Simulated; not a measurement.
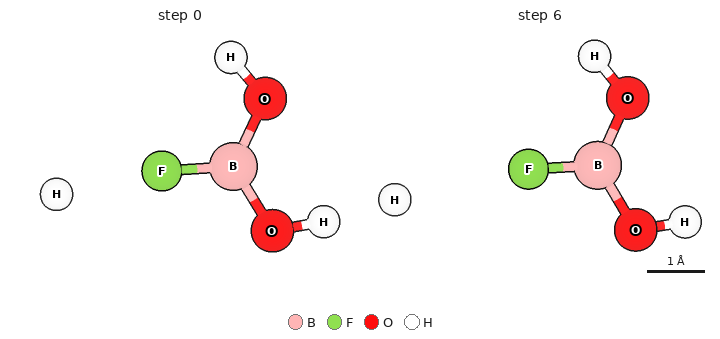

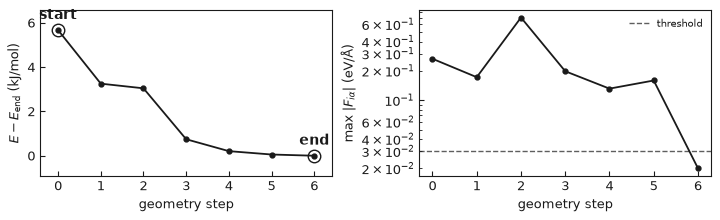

First and last geometry of a relaxation of BH₃O₂F (multiplicity 2), with the history of the run. The picture is a ball-and-stick view, seen face on.

The run was meant to prepare an end point of a later path (reaction) calculation, from a guessed geometry; whether the relaxed structure still is that end point isn't judged here.

Computed with UKS CAM-B3LYP/def2-SVP. Set-up: collinear spin; force threshold 0.03 eV/Å; at most 50 steps.

> What do the curves and the structures tell?

It converged. The energy falls by 5.67 kJ/mol in 6 geometry steps. Largest force component: 0.27 eV/Å at the start, 0.02 eV/Å at the end. The largest move after the best rigid fit is that of an H atom, 0.44 Å. By element the largest moves are H 0.44 Å, F 0.23 Å, B 0.10 Å, O 0.07 Å.

Run time: a run of the CAM-B3LYP/def2-SVP relaxation behind this (7 atoms in its input) took 8.7 s of wall time on 4 threads of Arm Neoverse V1, with a peak memory of 0.18 GiB. The host was shared, and the program was a development build.
